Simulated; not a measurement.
## Geometry relaxation, with input and output: CH₄O₂ (charge +1) (part 1 of 2)

System: CH₄O₂, charge +1, multiplicity 2.
Method: HF/6-31G*, UHF.

The geometry was optimised with HF/6-31G*. Figures and captions count atoms from 1; the log counts them from 0 in places.

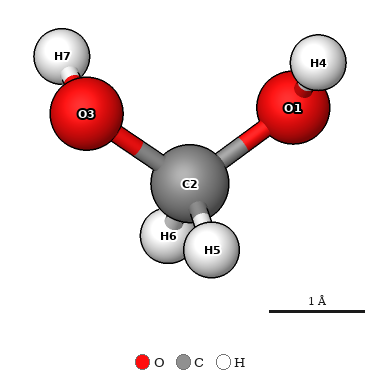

*The input geometry (ball-and-stick view, seen at a tilt; atoms are numbered from 1 in the order of the input).*

Bond lengths as drawn: C–H 1.08 Å, C–O 1.39 Å and H–O 0.95 Å.

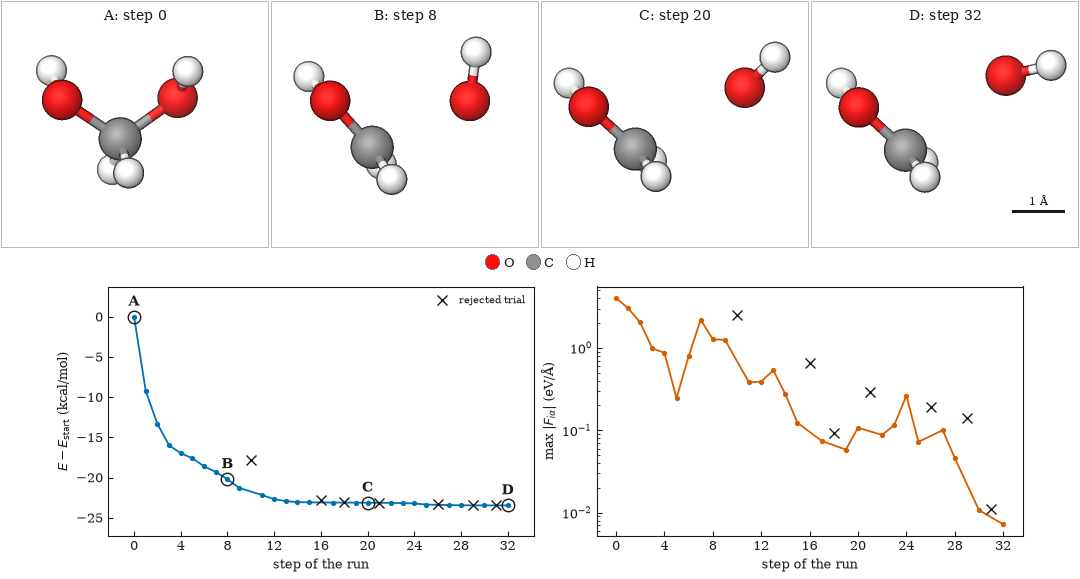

*Frames of the relaxation (ball-and-stick view, seen at a tilt) above the curves, on which the letters mark them (the first geometry is step 0 here and step 1 in the log).*

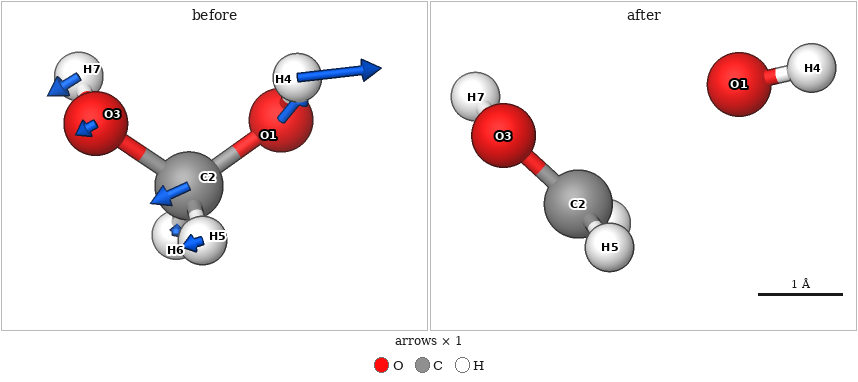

*Before (left) and after (right) the relaxation, at one scale (ball-and-stick view, seen at a tilt). The blue arrows give the displacements, at true length.*

After 32 geometry steps the energy has fallen by 23.5 kcal/mol. The largest force component goes from 4 to 0.0072 eV/Å. The line search rejected the trial steps at points 10, 16, 18, 21, 26, 29, 31 (counted from 0) and went back. H4 moves most after the best rigid fit: 1.04 Å. Largest moves by element: H 1.04 Å, O 0.61 Å, C 0.53 Å. Among the contacts that change: O1–C2 1.386 → 2.413 Å, C2–O3 1.386 → 1.238 Å, O1–H4 0.949 → 0.962 Å, C2–H5 1.082 → 1.073 Å. Bonds break: O1–C2 (1.39 → 2.41 Å). Among the angles that change: H5–C2–H6 109.4° → 121.8°, O3–C2–H5 105.8° → 116.3°, O3–C2–H6 111.8° → 121.8°. (Atoms are counted from 1 in the order of the input.)

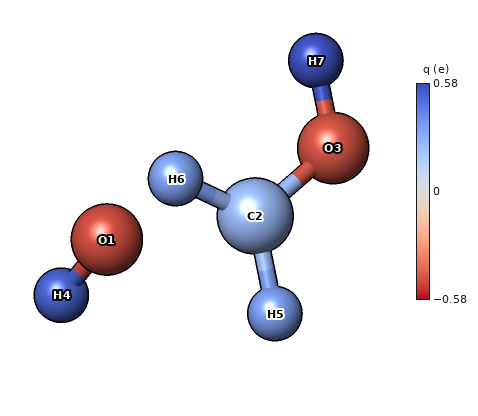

*Mulliken charges, as the colour of each atom (ball-and-stick view, seen at a tilt; atoms are numbered from 1 in the order of the input).*

By element: O −0.47 to −0.45, C +0.22 and H +0.31 to +0.55 e.

The input and output of the run follow.

### The input
```yaml
basis:
  gaussian:
    orbitals: "6-31G*"
crystal:
  periodic: [false, false, false]
  atoms:
    - {symbol: O, position_ang: [-1.027276, 0.550108, 0.305580]}
    - {symbol: C, position_ang: [-0.088550, -0.402812, -0.056418]}
    - {symbol: O, position_ang: [1.178405, 0.137333, -0.209303]}
    - {symbol: H, position_ang: [-1.069025, 1.211717, -0.372940]}
    - {symbol: H, position_ang: [-0.329345, -0.863143, -1.006087]}
    - {symbol: H, position_ang: [-0.113825, -1.152795, 0.723739]}
    - {symbol: H, position_ang: [1.449635, 0.519601, 0.615418]}
total_charge: 1
magnetization:
  spin_polarized: true
  initial_magnetization: 1
hamiltonian:
  xc: hf
relax: {}
```

Launched with:
```bash
dft run job.yaml --threads 1 --pin off --max-ram 2610MiB --events-out events.jsonl --progress --plain --runs-dir runs
```

### Output
```
The last accepted step is kept in runs//last_step.txt (removed where the run ends without a failure and the disk answers)
Functional definition: HF
  name "HF"
  exchange = exact_x
  correlation = 0
576 factors; integrals over basis functions are off by at most 2.8e-4 eV
mean field evaluation 1: about -5150.5006 eV, gradient 3.7e1 eV
mean field evaluation 2: about -5150.5495 eV, gradient 3.7e1 eV
mean field evaluation 4: about -5155.7049 eV, gradient 2.6e0 eV
mean field evaluation 8: about -5156.0360 eV, gradient 1.5e0 eV
mean field evaluation 16: about -5156.9442 eV, gradient 2.0e0 eV
mean field evaluation 32: about -5156.7202 eV, gradient 6.9e-2 eV
mean field evaluation 64: about -5156.6762 eV, gradient 1.6e0 eV
mean field evaluation 96: about -5156.2384 eV, gradient 2.3e0 eV
mean field -5157.19055404 eV, -189.5232571915 hartree, gradient 4.0e-5 eV, S^2 0.760591; 3 other end points of the search recorded, 0 dependent functions left out
the calculation of the forces begins
reference -5157.19055404 eV, -189.5232571915 hartree; 13, 12 occupied and 40, 41 virtual orbitals, 576 factors
WARN: the results are in doubt because the forces break the atoms' symmetry
relax step   1: F+E_penalty+E_count = -5157.19055404 eV  Δ(F+E_penalty+E_count) = +0.000e0 eV  max|allowed force component| = 4.047e0 eV/Å  Δτ_max = 0.0000 Å  (242 SCF iters, accepted)
these checks for a lower state are left out or cut short: starts, cluster_reference, orbital_swaps, neighbouring_geometries, increment
576 factors; integrals over basis functions are off by at most 3.2e-4 eV
mean field evaluation 128: about -5157.5278 eV, gradient 4.0e-1 eV
mean field -5157.59119764 eV, -189.5379805724 hartree, gradient 1.9e-5 eV, S^2 0.759385; 0 other end points of the search recorded, 0 dependent functions left out
[... from here on the field's lines of each further geometry are left out, up to the last ...]
relax step   2: F+E_penalty+E_count = -5157.59119764 eV  Δ(F+E_penalty+E_count) = -4.006e-1 eV  max|allowed force component| = 3.022e0 eV/Å  Δτ_max = 0.1101 Å  (52 SCF iters, accepted)
relax step   3: F+E_penalty+E_count = -5157.76873262 eV  Δ(F+E_penalty+E_count) = -1.775e-1 eV  max|allowed force component| = 2.032e0 eV/Å  Δτ_max = 0.1446 Å  (54 SCF iters, accepted)
relax step   4: F+E_penalty+E_count = -5157.88403639 eV  Δ(F+E_penalty+E_count) = -1.153e-1 eV  max|allowed force component| = 9.860e-1 eV/Å  Δτ_max = 0.0626 Å  (51 SCF iters, accepted)
relax step   5: F+E_penalty+E_count = -5157.92618667 eV  Δ(F+E_penalty+E_count) = -4.215e-2 eV  max|allowed force component| = 8.709e-1 eV/Å  Δτ_max = 0.1141 Å  (64 SCF iters, accepted)
relax step   6: F+E_penalty+E_count = -5157.95440442 eV  Δ(F+E_penalty+E_count) = -2.822e-2 eV  max|allowed force component| = 2.454e-1 eV/Å  Δτ_max = 0.0447 Å  (66 SCF iters, accepted)
relax step   7: F+E_penalty+E_count = -5157.99741966 eV  Δ(F+E_penalty+E_count) = -4.302e-2 eV  max|allowed force component| = 7.877e-1 eV/Å  Δτ_max = 0.1316 Å  (68 SCF iters, accepted)
relax step   8: F+E_penalty+E_count = -5158.02788052 eV  Δ(F+E_penalty+E_count) = -3.046e-2 eV  max|allowed force component| = 2.200e0 eV/Å  Δτ_max = 0.1977 Å  (61 SCF iters, accepted)
relax step   9: F+E_penalty+E_count = -5158.06709118 eV  Δ(F+E_penalty+E_count) = -3.921e-2 eV  max|allowed force component| = 1.266e0 eV/Å  Δτ_max = 0.1016 Å  (63 SCF iters, accepted)
relax step  10: F+E_penalty+E_count = -5158.11365020 eV  Δ(F+E_penalty+E_count) = -4.656e-2 eV  max|allowed force component| = 1.254e0 eV/Å  Δτ_max = 0.1295 Å  (58 SCF iters, accepted)
relax step  11: F+E_penalty+E_count = -5157.96594777 eV  Δ(F+E_penalty+E_count) = +1.477e-1 eV  max|allowed force component| = 2.539e0 eV/Å  Δτ_max = 0.1977 Å  (66 SCF iters, rejected (line search))
relax step  12: F+E_penalty+E_count = -5158.15298320 eV  Δ(F+E_penalty+E_count) = -3.933e-2 eV  max|allowed force component| = 3.803e-1 eV/Å  Δτ_max = 0.0984 Å  (58 SCF iters, accepted)
relax step  13: F+E_penalty+E_count = -5158.17476901 eV  Δ(F+E_penalty+E_count) = -2.179e-2 eV  max|allowed force component| = 3.901e-1 eV/Å  Δτ_max = 0.1000 Å  (67 SCF iters, accepted)
relax step  14: F+E_penalty+E_count = -5158.18491895 eV  Δ(F+E_penalty+E_count) = -1.015e-2 eV  max|allowed force component| = 5.351e-1 eV/Å  Δτ_max = 0.1472 Å  (60 SCF iters, accepted)
relax step  15: F+E_penalty+E_count = -5158.19042141 eV  Δ(F+E_penalty+E_count) = -5.502e-3 eV  max|allowed force component| = 2.731e-1 eV/Å  Δτ_max = 0.0338 Å  (62 SCF iters, accepted)
relax step  16: F+E_penalty+E_count = -5158.19187225 eV  Δ(F+E_penalty+E_count) = -1.451e-3 eV  max|allowed force component| = 1.234e-1 eV/Å  Δτ_max = 0.1064 Å  (95 SCF iters, accepted)
relax step  17: F+E_penalty+E_count = -5158.18145498 eV  Δ(F+E_penalty+E_count) = +1.042e-2 eV  max|allowed force component| = 6.565e-1 eV/Å  Δτ_max = 0.0250 Å  (66 SCF iters, rejected (line search))
relax step  18: F+E_penalty+E_count = -5158.19296535 eV  Δ(F+E_penalty+E_count) = -1.093e-3 eV  max|allowed force component| = 7.420e-2 eV/Å  Δτ_max = 0.0122 Å  (84 SCF iters, accepted)
relax step  19: F+E_penalty+E_count = -5158.19224713 eV  Δ(F+E_penalty+E_count) = +7.182e-4 eV  max|allowed force component| = 9.159e-2 eV/Å  Δτ_max = 0.0320 Å  (91 SCF iters, rejected (line search))
relax step  20: F+E_penalty+E_count = -5158.19338646 eV  Δ(F+E_penalty+E_count) = -4.211e-4 eV  max|allowed force component| = 5.829e-2 eV/Å  Δτ_max = 0.0152 Å  (59 SCF iters, accepted)
relax step  21: F+E_penalty+E_count = -5158.19403220 eV  Δ(F+E_penalty+E_count) = -6.457e-4 eV  max|allowed force component| = 1.074e-1 eV/Å  Δτ_max = 0.0475 Å  (65 SCF iters, accepted)
relax step  22: F+E_penalty+E_count = -5158.19391427 eV  Δ(F+E_penalty+E_count) = +1.179e-4 eV  max|allowed force component| = 2.944e-1 eV/Å  Δτ_max = 0.0403 Å  (65 SCF iters, rejected (line search))
relax step  23: F+E_penalty+E_count = -5158.19471259 eV  Δ(F+E_penalty+E_count) = -6.804e-4 eV  max|allowed force component| = 8.777e-2 eV/Å  Δτ_max = 0.0194 Å  (89 SCF iters, accepted)
relax step  24: F+E_penalty+E_count = -5158.19599424 eV  Δ(F+E_penalty+E_count) = -1.282e-3 eV  max|allowed force component| = 1.156e-1 eV/Å  Δτ_max = 0.0375 Å  (64 SCF iters, accepted)
relax step  25: F+E_penalty+E_count = -5158.19757008 eV  Δ(F+E_penalty+E_count) = -1.576e-3 eV  max|allowed force component| = 2.628e-1 eV/Å  Δτ_max = 0.0551 Å  (66 SCF iters, accepted)
relax step  26: F+E_penalty+E_count = -5158.20362597 eV  Δ(F+E_penalty+E_count) = -6.056e-3 eV  max|allowed force component| = 7.246e-2 eV/Å  Δτ_max = 0.0844 Å  (100 SCF iters, accepted)
relax step  27: F+E_penalty+E_count = -5158.20238442 eV  Δ(F+E_penalty+E_count) = +1.242e-3 eV  max|allowed force component| = 1.903e-1 eV/Å  Δτ_max = 0.1198 Å  (102 SCF iters, rejected (line search))
relax step  28: F+E_penalty+E_count = -5158.20648783 eV  Δ(F+E_penalty+E_count) = -2.862e-3 eV  max|allowed force component| = 1.003e-1 eV/Å  Δτ_max = 0.0596 Å  (68 SCF iters, accepted)
relax step  29: F+E_penalty+E_count = -5158.20794900 eV  Δ(F+E_penalty+E_count) = -1.461e-3 eV  max|allowed force component| = 4.614e-2 eV/Å  Δτ_max = 0.0633 Å  (66 SCF iters, accepted)
relax step  30: F+E_penalty+E_count = -5158.20758283 eV  Δ(F+E_penalty+E_count) = +3.662e-4 eV  max|allowed force component| = 1.407e-1 eV/Å  Δτ_max = 0.0056 Å  (52 SCF iters, rejected (line search))
relax step  31: F+E_penalty+E_count = -5158.20808382 eV  Δ(F+E_penalty+E_count) = -1.348e-4 eV  max|allowed force component| = 1.075e-2 eV/Å  Δτ_max = 0.0027 Å  (52 SCF iters, accepted)
relax step  32: F+E_penalty+E_count = -5158.20807892 eV  Δ(F+E_penalty+E_count) = +4.906e-6 eV  max|allowed force component| = 1.122e-2 eV/Å  Δτ_max = 0.0138 Å  (58 SCF iters, rejected (line search))
the calculation of the forces begins
reference -5158.20817861 eV, -189.5606542047 hartree; 13, 12 occupied and 40, 41 virtual orbitals, 576 factors
relax step  33: F+E_penalty+E_count = -5158.20817861 eV  Δ(F+E_penalty+E_count) = -9.478e-5 eV  max|allowed force component| = 7.240e-3 eV/Å  Δτ_max = 0.0067 Å  (51 SCF iters, accepted)
576 factors; integrals over basis functions are off by at most 3.9e-4 eV
mean field evaluation 544: about -5158.2082 eV, gradient 8.7e-5 eV
mean field evaluation 576: about -5158.0992 eV, gradient 2.1e-1 eV
mean field evaluation 608: about -5145.0479 eV, gradient 2.4e1 eV
mean field evaluation 640: about -5150.6393 eV, gradient 1.6e1 eV
mean field evaluation 672: about -5150.8725 eV, gradient 1.0e1 eV
mean field evaluation 704: about -5149.5422 eV, gradient 3.0e0 eV
mean field evaluation 736: about -5151.7321 eV, gradient 2.9e0 eV
mean field -5158.20817861 eV, -189.5606542047 hartree, gradient 7.2e-6 eV, S^2 0.755967; 3 other end points of the search recorded, 0 dependent functions left out
the calculation of the forces begins
reference -5158.20817861 eV, -189.5606542047 hartree; 13, 12 occupied and 40, 41 virtual orbitals, 576 factors
Total energy: -5158.20817861 eV, -189.5606542047 hartree
Atom 0 at    -1.248957     1.100285     0.127071 Å, force     0.006235    -0.003387     0.002378 eV/Å
Atom 1 at     0.323629    -0.712370    -0.125453 Å, force    -0.002005     0.004045    -0.004622 eV/Å
Atom 2 at     1.390226    -0.088747    -0.197844 Å, force    -0.003638    -0.003174    -0.000792 eV/Å
Atom 3 at    -2.039279     1.539686    -0.201710 Å, force    -0.007240     0.002741    -0.004045 eV/Å
Atom 4 at    -0.121065    -1.004104    -1.057614 Å, force    -0.000864     0.000839     0.002101 eV/Å
Atom 5 at    -0.096305    -1.007588     0.819295 Å, force     0.000527    -0.002901     0.001236 eV/Å
Atom 6 at     1.791770     0.172846     0.636244 Å, force     0.006985     0.001837     0.003743 eV/Å
Dipole moment:    -0.035784    -0.420398     0.170417 e Å
```

### Trajectory as extended XYZ (Å, eV, eV/Å), 33 frames, from step=1 to step=33
```
7
Properties=species:S:1:pos:R:3:forces:R:3 step=1 energy=-5157.19055
O    -1.0273    0.5501    0.3056   -1.5079   0.7723   0.6029
C    -0.0886   -0.4028   -0.0564    4.0466  -3.7014   0.0702
O     1.1784    0.1373   -0.2093   -2.1200   0.6459   0.0968
H    -1.0690    1.2117   -0.3729   -0.2008   1.7106  -0.9197
H    -0.3293   -0.8631   -1.0061   -0.7224   0.3981  -0.0836
H    -0.1138   -1.1528    0.7237   -0.1848   0.2481  -0.0058
H     1.4496    0.5196    0.6154    0.6893  -0.0736   0.2392
7
Properties=species:S:1:pos:R:3:forces:R:3 step=2 energy=-5157.59120
O    -1.0746    0.5268    0.2564   -1.3466   0.9477  -0.0518
C    -0.0709   -0.4476   -0.0442    3.0223  -0.9386  -0.8501
O     1.1165    0.2265   -0.2280   -1.2710  -0.1175   1.3374
H    -1.0306    1.2762   -0.3767    0.0645   0.1480   0.1842
H    -0.3503   -0.8809   -0.9989   -0.3590   0.0196   0.1622
H    -0.0767   -1.1698    0.7564   -0.2058   0.2146   0.0960
H     1.4865    0.4688    0.6350    0.0955  -0.2738  -0.8779
7
Properties=species:S:1:pos:R:3:forces:R:3 step=3 energy=-5157.76873
O    -1.1830    0.4870    0.1694   -0.3137   1.5934  -0.8161
C    -0.0333   -0.4713   -0.0556    0.8679   0.1734  -0.7422
O     1.0439    0.3038   -0.2295    0.6886  -0.3976   2.0324
H    -0.9884    1.3686   -0.3160   -0.3647  -1.5226   0.9624
H    -0.3297   -0.9415   -0.9878   -0.1469  -0.0347   0.2088
H    -0.0461   -1.1324    0.7962   -0.1909   0.1297   0.0325
H     1.5366    0.3858    0.6232   -0.5403   0.0583  -1.6777
7
Properties=species:S:1:pos:R:3:forces:R:3 step=4 energy=-5157.88404
O    -1.2266    0.4810    0.1248    0.0735   0.9860  -0.5000
C    -0.0180   -0.4684   -0.0653    0.6930   0.0484  -0.3094
O     1.0615    0.2949   -0.2208    0.0311  -0.3421   0.9287
H    -1.0079    1.3823   -0.2605   -0.3178  -0.9142   0.4993
H    -0.3063   -0.9626   -0.9848   -0.1196   0.0631   0.1118
H    -0.0722   -1.1009    0.8070   -0.0993   0.1036  -0.0002
H     1.5696    0.3737    0.5994   -0.2609   0.0551  -0.7302
7
Properties=species:S:1:pos:R:3:forces:R:3 step=5 energy=-5157.92619
O    -1.2914    0.5052    0.0665   -0.1125   0.4476  -0.0365
C     0.0601   -0.5005   -0.0731   -0.7254  -0.1306  -0.6007
O     1.0772    0.2750   -0.2069    0.8709  -0.0430   0.1824
H    -1.0963    1.4298   -0.2062   -0.1365  -0.3622   0.1261
H    -0.2785   -0.9803   -0.9761    0.0693   0.0653  -0.0399
H    -0.0964   -1.0600    0.8194    0.1202  -0.1993   0.4674
H     1.6255    0.3308    0.5763   -0.0860   0.2220  -0.0988
7
Properties=species:S:1:pos:R:3:forces:R:3 step=6 energy=-5157.95440
O    -1.3018    0.5149    0.0519   -0.0735   0.0074   0.0569
C     0.0625   -0.5056   -0.0823    0.0077  -0.1026  -0.1330
O     1.1087    0.2444   -0.2145   -0.0568  -0.2454  -0.1700
H    -1.1183    1.4428   -0.1784   -0.0255   0.0704  -0.0171
H    -0.2733   -0.9919   -0.9816    0.0427   0.1298  -0.0642
H    -0.1016   -1.0549    0.8256    0.0678   0.0109   0.1446
H     1.6238    0.3504    0.5792    0.0376   0.1295   0.1829
```

Cost: the run behind this (7 atoms in its input) needed 24 s (wall time) on one thread of Arm Neoverse V2. The host was shared with other jobs. The program was a development build.
